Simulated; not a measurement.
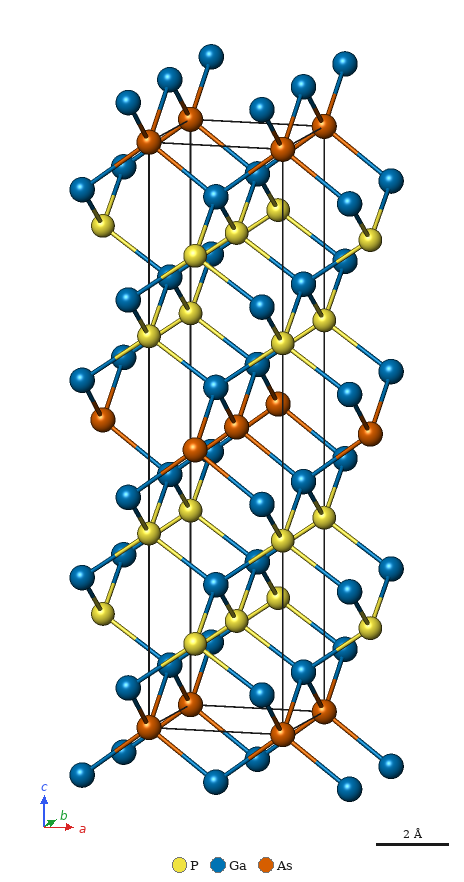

Ball-and-stick model, viewed slightly off an axis. Lines trace the edges of the conventional unit cell. Atoms just outside the outline that bond to atoms inside are added.

Ga3AsP2, space group I-4m2 (No. 119), a = 3.90 Å, b = 3.90 Å, c = 16.57 Å, α = 90.00°, β = 90.00°, γ = 90.00°.

Level of theory: difference of finished runs, DFT, PBE with spin-orbit coupling, plane waves, PAW. Settings were 420 eV cutoff.

Metal or not?

Answer. A semiconductor at this level, with a gap of 1.24 eV.

Provenance: a structure type filled with these elements by a generator (whether the compound takes this form wasn't checked). Earlier steps of the study, as a rule a relaxation of our own, may have changed the cell and positions, so they can lie some per cent off the listed ones. The program was used for an electronic-structure calculation on it.
